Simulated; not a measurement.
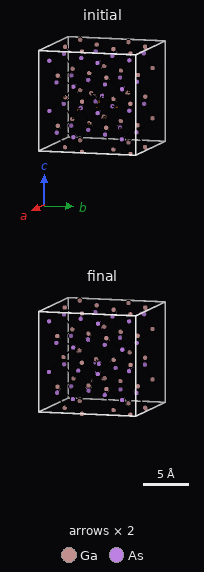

The structure of a defect cell of composition Ga32As33 before (top) and after (bottom) a relaxation, at one scale. The orange arrows give the displacements, 2 times their true length.

The picture is a ball-and-stick view of the cell of the calculation (origin shifted), seen slightly off an axis.

Computed with an electronic-structure code, DFT, PBEsol, PAW, plane waves. Settings: plane-wave cutoff 420 eV; k-point mesh 1 × 1 × 1; mesh shifted by (0.25, 0.25, 0.25); collinear spin; atoms relaxed in a fixed cell; force threshold 0.03 eV/Å; at most 80 steps.

Q: Summarise the run.

A: The atom that moves furthest is an As atom (0.84 Å roughly along [1 −1 −3]). Largest moves by element: As 0.84 Å, Ga 0.79 Å. The lattice vectors keep their values. Among the contacts that change: As–As 1.544 → 2.437 Å, As–Ga 1.565 → 2.397 Å, As–Ga 3.536 → 3.012 Å, As–Ga 2.740 → 3.259 Å. Bond angles that change, for instance: Ga–As–Ga 133.3° → 109.3°, As–Ga–As 62.6° → 85.3°, Ga–As–Ga 108.4° → 122.3°. After 12 geometry steps the energy has fallen by 24.588 eV per cell of the calculation. The largest force component goes from 49 to 0.026 eV/Å.

The run behind this (65 atoms in its input, 3 SCF iterations) took 33 s on one NVIDIA GB300 GPU, with 8 threads of Arm Neoverse V2. The command was `dft run in.yaml --threads 8 --pin off --max-ram 118750MiB --runs-dir r --events-out ev --progress --plain --backend cuda --devices 0,`. The host was shared with other jobs. The program was a development build.
